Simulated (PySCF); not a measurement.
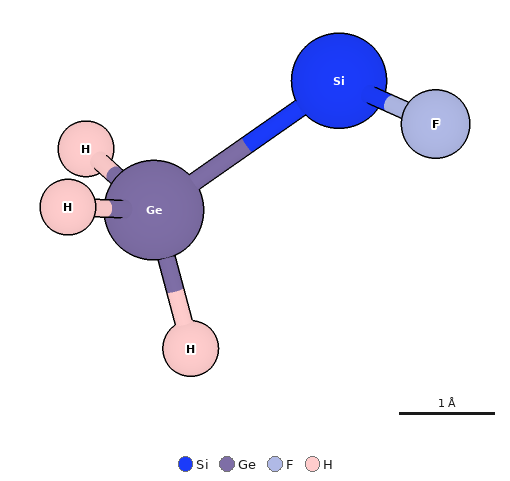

Fig. 1: The structure (ball-and-stick view, seen at an oblique angle). Sticks mark near contacts.

# EPR calculation of GeSiH$_{3}$F

GeSiH$_{3}$F, multiplicity 3, SMILES F[Si][GeH3], computed with UKS BHandHLYP, def2-TZVP-core on Ge, pcH-1 on F H Si, non-relativistic, mean-field spin-orbit, GIAO (PySCF 2.14.0).

Input:
```
{"job": {"kind": "epr", "basis": "pcH-1", "xc": "BHandHLYP"}, "charge": 0, "multiplicity": 3}
Si     0.745873     0.396868    -1.520458
Ge    -0.105500     0.078708     0.698008
F      0.140374    -0.600947    -2.673566
H      0.242210    -1.323397     1.234911
H      0.608827     1.162454     1.521825
H     -1.631788     0.286303     0.739307
```

The first line tells a small driver script what to run in PySCF; the rest is the geometry in Å.

Launch command:
```bash
OMP_NUM_THREADS=1 python <driver script> task.json out
```

The program's output:
```
UKS, coarse grid
  cycle   1  E = -2467.94422178  |g| = 1.11e+00
  cycle   2  E = -2467.91860221  |g| = 7.62e-01
  cycle   3  E = -2468.02259908  |g| = 2.68e-01
  cycle   4  E = -2468.03985353  |g| = 4.23e-02
  cycle   5  E = -2468.04027546  |g| = 1.23e-02
  cycle   6  E = -2468.04039490  |g| = 3.42e-03
  cycle   7  E = -2468.04042715  |g| = 1.42e-03
  cycle   8  E = -2468.04043351  |g| = 4.65e-04
UKS, final grid
  cycle   1  E = -2468.04046380  |g| = 2.92e-04
  cycle   2  E = -2468.04046391  |g| = 2.62e-04
  cycle   3  E = -2468.04046394  |g| = 9.17e-05
  cycle   4  E = -2468.04046397  |g| = 3.09e-05
  cycle   5  E = -2468.04046397  |g| = 1.01e-05
E = -2468.04046397 Eh   <S^2> = 2.0053 (exact 2.0000)
g shifts (ppm)      1          2          3
  rmc          -163       -163       -163
  gc             40         44         32
  oz_so       -1991        398        949
  total       -2114        278        818
hyperfine (MHz)  atom isotope    a_iso     a_fc   dipolar eigenvalues
    0  29Si    -415.87    -417.28    -72.60    -11.80     84.40
    1  73Ge     -37.02     -37.54    -13.09      6.16      6.94
    2   19F     149.69     148.34   -128.42     59.89     68.54
    3    1H      46.72      46.70     -2.57     -0.28      2.86
    4    1H      -5.28      -5.30     -2.63     -1.34      3.97
    5    1H      46.16      46.14     -2.57     -0.28      2.85
zero-field splitting (cm-1)  D = -5.3130  E = -0.1417  (spin-spin 0.1708, spin-orbit -5.1844)
```

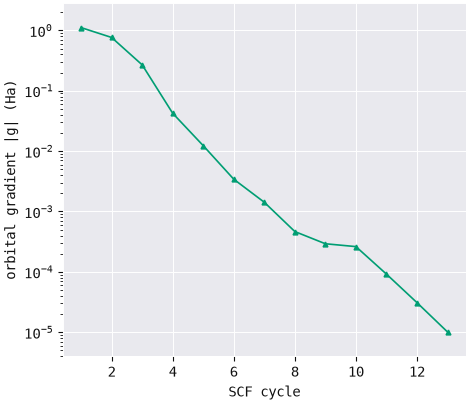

Fig. 2: Convergence of the self-consistent field: orbital gradient |g| against the SCF cycle. All cycles printed in the log are drawn one after another.

Summary:

| quantity | value |
| --- | --- |
| outcome | converged |
| total energy | −2468.040464 hartree |
| ⟨S²⟩ | 2.005 |
| isotropic g | 2.0020 |
| hardware | 1 CPU thread, shared host |
| wall time | 80 s |
| peak memory | 0.78 GiB |

Hardware: one thread of Arm Neoverse V2. The machine was shared with other jobs.
